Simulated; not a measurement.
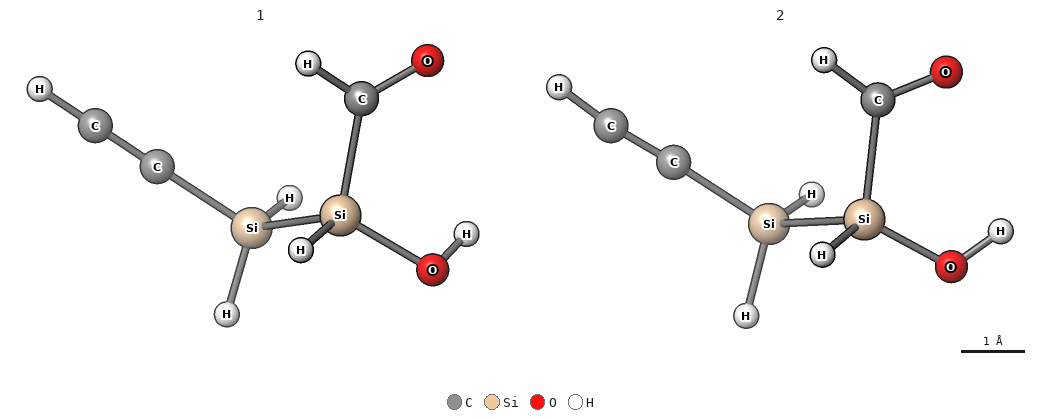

Two geometries of C3H6O2Si2, drawn at one scale. One is the start of a relaxation, the other its converged end. A ball-and-stick model, seen at a tilt.

All numbers below come from RKS PBE0/STO-3G. Set-up: no spin polarisation; force threshold 0.02 eV/Å; at most 40 steps.

Which geometry has the lower energy?

Answer. Structure 1 is the relaxed one. The run prepares the start of a later molecular dynamics calculation, from a guessed geometry. After 12 accepted moves (14 points after the start) the energy has fallen by 19.3 kcal/mol. The largest force component goes from 4.2 to 0.0026 eV/Å. The line search rejected the trial steps at points 9, 11 of the run, counted from 0. The atom that moves furthest after the best rigid fit is an H atom (0.44 Å). Largest moves by element: H 0.44 Å, O 0.20 Å, C 0.10 Å, Si 0.10 Å. Near-neighbour distances that change, for instance: O–Si 1.603 → 1.717 Å, H–Si 1.533 → 1.447 Å, Si–Si 2.328 → 2.275 Å, H–O 0.977 → 1.017 Å. Among the angles between lasting bonds that change: Si–O–H 116.8° → 103.7°, Si–C–O 115.1° → 125.4°, Si–Si–C 102.3° → 109.0°. Among other motions, groups turn about O–Si by about 35°.

Limits of the set-up: STO-3G is a minimal basis, so the numbers are rough.

The PBE0/STO-3G relaxation behind this (13 atoms in its input) took 21 s of wall time on one thread of AMD EPYC 9R45 (Zen 5), with a peak memory of 0.17 GiB. Command: `dft run input.yaml --threads 1 --pin off --max-ram 2048MiB --backend cpu --events-out ev --progress --plain --runs-dir out`. The host was shared with other jobs. The program was a development build.
